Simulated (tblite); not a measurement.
**CH$_{5}$F$_{3}$Si$_{2}$: geometry relaxation**

CH$_{5}$F$_{3}$Si$_{2}$, SMILES FC(F)(F)[SiH2][SiH3], computed with GFN2-xTB geometry optimisation, gas phase (tblite 0.8.0).

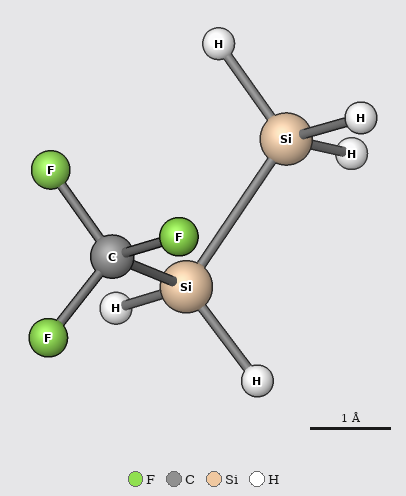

The input geometry (ball-and-stick view, seen at a tilt). Bond lengths as drawn: C–F 1.35 to 1.37 Å, C–Si 1.81 Å, H–Si 1.49 to 1.51 Å and Si–Si 2.28 Å.

**Input file**
```
{"job": {"kind": "relax", "xc": "GFN2-xTB", "basis": "xTB"}, "charge": 0, "multiplicity": 1}
F     -1.477800    -0.003900     1.605500
C     -1.571200     0.209600     0.258400
F     -1.538600     1.543600     0.076100
F     -2.792500    -0.221800    -0.129900
Si    -0.240600    -0.637800    -0.626600
Si     1.691100     0.262700     0.193700
H     -0.294300    -0.419300    -2.119000
H     -0.221500    -2.115300    -0.429200
H      2.881000    -0.354200    -0.469800
H      1.750200     1.728100    -0.039800
H      1.819500     0.010900     1.654600
```

The first line tells a small driver script what to run in tblite; the rest is the geometry in Å.

Hardware: 1 CPU thread, shared host.

Command:
```bash
OMP_NUM_THREADS=1 python <driver script> task.json out
```

**Log**
```
step      E/eV     max force
  0    -607.48771    4.315
  1    -607.72039    1.418
  2    -607.79346    0.624
  3    -607.83122    0.403
  4    -607.84506    0.291
  5    -607.85570    0.257
  6    -607.86444    0.249
  7    -607.87402    0.256
  8    -607.88260    0.237
  9    -607.88970    0.197
 10    -607.89435    0.179
 11    -607.89783    0.141
 12    -607.90055    0.123
 13    -607.90208    0.091
 14    -607.90281    0.071
 15    -607.90327    0.076
 16    -607.90380    0.074
 17    -607.90438    0.067
 18    -607.90477    0.058
 19    -607.90495    0.049
 20    -607.90505    0.040
 21    -607.90516    0.032
 22    -607.90533    0.037
 23    -607.90553    0.041
 24    -607.90566    0.030
 25    -607.90571    0.013
 26    -607.90573    0.012
 27    -607.90575    0.015
 28    -607.90579    0.024
 29    -607.90584    0.031
 30    -607.90591    0.029
 31    -607.90598    0.020
 32    -607.90602    0.016
 33    -607.90606    0.012
 34    -607.90608    0.014
 35    -607.90611    0.013
 36    -607.90614    0.017
 37    -607.90618    0.020
 38    -607.90624    0.026
 39    -607.90633    0.032
 40    -607.90641    0.027
 41    -607.90645    0.014
 42    -607.90646    0.008
```

**Trajectory as extended XYZ (Å, eV, eV/Å), 10 of the 43 frames kept, from step=0 to step=42**
```
11
Properties=species:S:1:pos:R:3:forces:R:3 step=0 energy=-607.48771
F    -1.4778   -0.0039    1.6055   -0.2910   0.2040  -0.4430
C    -1.5712    0.2096    0.2584   -1.9800   0.6770   1.2250
F    -1.5386    1.5436    0.0761   -0.2290  -0.0400   0.1440
F    -2.7925   -0.2218   -0.1299   -0.1060   0.3190   0.3480
Si   -0.2406   -0.6378   -0.6266    3.0480  -1.9370  -2.3610
Si    1.6911    0.2627    0.1937    0.8210   0.2850   0.3310
H    -0.2943   -0.4193   -2.1190   -0.4230  -0.0310   0.7460
H    -0.2215   -2.1153   -0.4292   -0.4760   0.4990   0.0390
H     2.8810   -0.3542   -0.4698   -0.4510   0.2340   0.2380
H     1.7502    1.7281   -0.0398    0.0540  -0.3310   0.0980
H     1.8195    0.0109    1.6546    0.0330   0.1210  -0.3640
11
Properties=species:S:1:pos:R:3:forces:R:3 step=5 energy=-607.85570
F    -1.5089    0.0085    1.5918    0.0630  -0.1090  -0.0760
C    -1.5860    0.1932    0.2515   -0.0690   0.0000   0.0220
F    -1.5641    1.5379    0.0879    0.0660  -0.0700  -0.1180
F    -2.8253   -0.1971   -0.0999    0.0550  -0.0530  -0.0560
Si   -0.1075   -0.6891   -0.6945   -0.2420   0.0330   0.0470
Si    1.7495    0.2861    0.2175    0.0720   0.0110   0.0110
H    -0.3446   -0.4188   -2.1121   -0.1840  -0.0370   0.0170
H    -0.2733   -2.1175   -0.4251   -0.1920   0.0220  -0.0310
H     2.8767   -0.3404   -0.4573    0.2570   0.0030  -0.0130
H     1.7605    1.7192   -0.0313    0.0860   0.1730   0.0240
H     1.8284    0.0208    1.6455    0.0870   0.0270   0.1730
11
Properties=species:S:1:pos:R:3:forces:R:3 step=9 energy=-607.88970
F    -1.5058   -0.0137    1.5755    0.0280  -0.0130   0.0600
C    -1.5909    0.1794    0.2396   -0.0150   0.0170   0.0150
F    -1.5583    1.5205    0.0644    0.0170   0.0510  -0.0130
F    -2.8314   -0.2036   -0.1049   -0.0180  -0.0820  -0.0910
Si   -0.1152   -0.6871   -0.6926    0.1130  -0.0240  -0.0440
Si    1.7843    0.2958    0.2269   -0.0770  -0.0510  -0.0490
H    -0.4127   -0.4277   -2.1098   -0.0530  -0.0330   0.1330
H    -0.3439   -2.1156   -0.4314   -0.0650   0.1110  -0.0290
H     2.9354   -0.3285   -0.4498   -0.0540   0.1280   0.1310
H     1.7884    1.7485   -0.0190    0.0670  -0.1720   0.0630
H     1.8554    0.0346    1.6753    0.0570   0.0670  -0.1760
11
Properties=species:S:1:pos:R:3:forces:R:3 step=14 energy=-607.90281
F    -1.5046   -0.0205    1.5727   -0.0380   0.0290   0.0130
C    -1.5896    0.1755    0.2360    0.0260   0.0130   0.0170
F    -1.5577    1.5167    0.0572   -0.0380   0.0230   0.0310
F    -2.8252   -0.2180   -0.1203    0.0500  -0.0230  -0.0230
Si   -0.1098   -0.6859   -0.6912   -0.0510  -0.0310  -0.0390
Si    1.7822    0.2893    0.2202    0.0150  -0.0060  -0.0060
H    -0.4498   -0.4350   -2.0936   -0.0030   0.0150  -0.0160
H    -0.3834   -2.1015   -0.4376   -0.0050  -0.0310   0.0150
H     2.9553   -0.3029   -0.4256    0.0380  -0.0010  -0.0020
H     1.8114    1.7348   -0.0046    0.0030   0.0250  -0.0130
H     1.8765    0.0502    1.6609    0.0050  -0.0130   0.0220
11
Properties=species:S:1:pos:R:3:forces:R:3 step=19 energy=-607.90495
F    -1.5148   -0.0135    1.5774   -0.0040  -0.0010   0.0050
C    -1.5842    0.1804    0.2402   -0.0120   0.0030   0.0030
F    -1.5684    1.5220    0.0649   -0.0060  -0.0010  -0.0020
F    -2.8106   -0.2289   -0.1315    0.0010  -0.0110  -0.0140
Si   -0.1142   -0.6914   -0.6960    0.0250   0.0270   0.0330
Si    1.7838    0.2858    0.2162    0.0160   0.0000  -0.0010
H    -0.4591   -0.4319   -2.0967   -0.0020   0.0000   0.0070
H    -0.3933   -2.1069   -0.4348   -0.0020   0.0140  -0.0020
H     2.9682   -0.2968   -0.4196    0.0090  -0.0070  -0.0070
H     1.8165    1.7340   -0.0050   -0.0130  -0.0110  -0.0130
H     1.8816    0.0500    1.6591   -0.0120  -0.0130  -0.0090
11
Properties=species:S:1:pos:R:3:forces:R:3 step=23 energy=-607.90553
F    -1.5201   -0.0114    1.5804   -0.0230   0.0020  -0.0180
C    -1.5853    0.1824    0.2426    0.0230  -0.0150  -0.0130
F    -1.5742    1.5240    0.0669   -0.0180  -0.0110   0.0030
F    -2.8065   -0.2350   -0.1383    0.0080   0.0090   0.0150
Si   -0.1101   -0.6865   -0.6906   -0.0330  -0.0090  -0.0230
Si    1.7899    0.2846    0.2148    0.0060  -0.0050  -0.0030
H    -0.4598   -0.4310   -2.0930    0.0100   0.0020   0.0370
H    -0.3947   -2.1026   -0.4342    0.0060   0.0250   0.0040
H     2.9740   -0.2981   -0.4211    0.0100  -0.0040  -0.0040
H     1.8133    1.7313   -0.0101    0.0040   0.0110  -0.0080
H     1.8789    0.0450    1.6566    0.0060  -0.0070   0.0110
11
Properties=species:S:1:pos:R:3:forces:R:3 step=28 energy=-607.90579
F    -1.5260   -0.0113    1.5799    0.0020  -0.0010   0.0010
C    -1.5851    0.1823    0.2424   -0.0130  -0.0010   0.0010
F    -1.5793    1.5238    0.0672   -0.0010  -0.0030  -0.0020
F    -2.8045   -0.2380   -0.1404   -0.0060  -0.0040  -0.0080
Si   -0.1097   -0.6853   -0.6898   -0.0010   0.0150   0.0190
Si    1.7932    0.2835    0.2137    0.0050   0.0030   0.0030
H    -0.4609   -0.4287   -2.0886    0.0010   0.0100  -0.0150
H    -0.3964   -2.0986   -0.4321    0.0020  -0.0120   0.0080
H     2.9789   -0.2982   -0.4215   -0.0040   0.0000   0.0000
H     1.8146    1.7309   -0.0131    0.0070  -0.0070  -0.0010
H     1.8805    0.0422    1.6563    0.0070   0.0000  -0.0070
11
Properties=species:S:1:pos:R:3:forces:R:3 step=33 energy=-607.90606
F    -1.5355   -0.0127    1.5795   -0.0020   0.0090   0.0020
C    -1.5914    0.1817    0.2420   -0.0020  -0.0030   0.0000
F    -1.5888    1.5229    0.0657   -0.0070  -0.0030   0.0080
F    -2.8080   -0.2431   -0.1449   -0.0040   0.0000  -0.0060
Si   -0.1106   -0.6808   -0.6852    0.0020  -0.0070  -0.0080
Si    1.7976    0.2822    0.2127   -0.0020  -0.0010  -0.0020
H    -0.4577   -0.4187   -2.0853    0.0030  -0.0080   0.0090
H    -0.3937   -2.0952   -0.4228    0.0020   0.0080  -0.0090
H     2.9822   -0.2998   -0.4233   -0.0020  -0.0080  -0.0070
H     1.8222    1.7283   -0.0184    0.0070   0.0060   0.0070
H     1.8890    0.0378    1.6539    0.0070   0.0070   0.0050
11
Properties=species:S:1:pos:R:3:forces:R:3 step=37 energy=-607.90618
F    -1.5398   -0.0113    1.5795   -0.0130  -0.0150  -0.0010
C    -1.5951    0.1803    0.2416    0.0030   0.0120   0.0030
F    -1.5945    1.5215    0.0667   -0.0020   0.0110  -0.0110
F    -2.8111   -0.2450   -0.1482    0.0110  -0.0060   0.0090
Si   -0.1107   -0.6796   -0.6838    0.0010   0.0120   0.0140
Si    1.7994    0.2821    0.2125    0.0040   0.0030   0.0030
H    -0.4561   -0.4168   -2.0832   -0.0010  -0.0060  -0.0080
H    -0.3924   -2.0933   -0.4214    0.0000  -0.0090  -0.0070
H     2.9818   -0.3027   -0.4261   -0.0090  -0.0050  -0.0040
H     1.8284    1.7286   -0.0176    0.0030  -0.0020   0.0050
H     1.8955    0.0390    1.6540    0.0030   0.0050  -0.0030
11
Properties=species:S:1:pos:R:3:forces:R:3 step=42 energy=-607.90646
F    -1.5560   -0.0120    1.5799    0.0010   0.0010   0.0010
C    -1.6030    0.1813    0.2420    0.0030  -0.0030   0.0000
F    -1.6107    1.5225    0.0663    0.0020  -0.0020   0.0000
F    -2.8134   -0.2531   -0.1545    0.0030  -0.0030  -0.0040
Si   -0.1107   -0.6731   -0.6765    0.0000   0.0000  -0.0040
Si    1.8056    0.2823    0.2125   -0.0010   0.0030   0.0040
H    -0.4516   -0.4145   -2.0785   -0.0020   0.0010   0.0010
H    -0.3886   -2.0894   -0.4204   -0.0020   0.0040   0.0030
H     2.9782   -0.3125   -0.4353   -0.0080   0.0000  -0.0010
H     1.8440    1.7288   -0.0149    0.0020   0.0010  -0.0030
H     1.9116    0.0424    1.6535    0.0010  -0.0030   0.0030
```

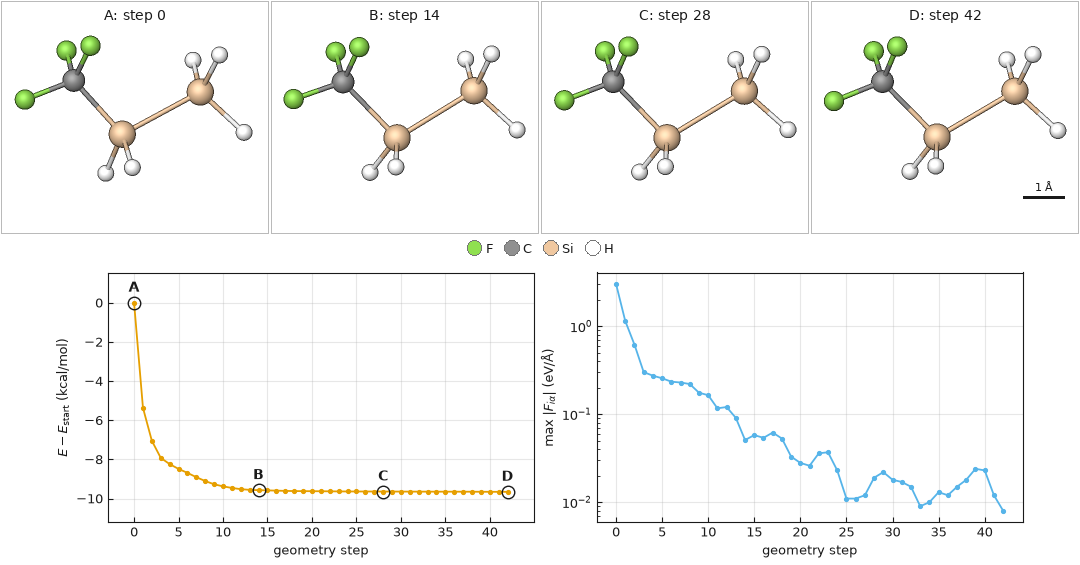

Frames of the relaxation (ball-and-stick view, seen at a tilt) above the curves, on which the letters mark them (steps are counted from 0).

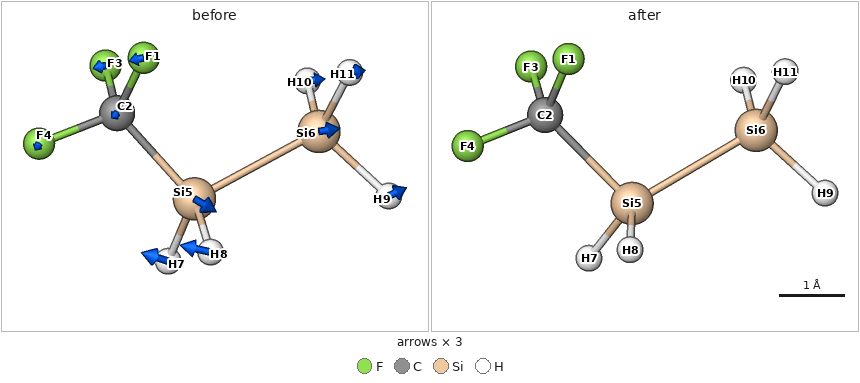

Before (left) and after (right) the relaxation, at one scale (ball-and-stick view, seen at a tilt). The blue arrows give the displacements, magnified 3 times. Over 42 geometry steps the energy falls by 9.66 kcal/mol. The largest force component goes from 3 to 0.008 eV/Å. The largest move after the best rigid fit is that of H8, 0.17 Å. Largest moves by element: H 0.17 Å, Si 0.14 Å, F 0.08 Å, C 0.05 Å. Among the contacts that change: C2–Si5 1.809 → 1.950 Å, Si5–H7 1.509 → 1.466 Å, Si5–Si6 2.284 → 2.318 Å, Si6–H9 1.496 → 1.466 Å. Among the angles that change: C2–Si5–H8 114.1° → 101.3°, C2–Si5–H7 112.9° → 101.3°, Si6–Si5–H7 109.2° → 119.1°. (Atoms are counted from 1 in the order of the input.)

**Key numbers**

```tsv
quantity	value
outcome	converged
total energy	−607.9065 eV
peak memory	0.17 GiB
```

The GFN2-xTB geometry optimisation behind this (11 atoms in its input) took 0.23 s of wall time on one thread of Arm Neoverse V1. The machine was shared with other jobs, which can slow a run.
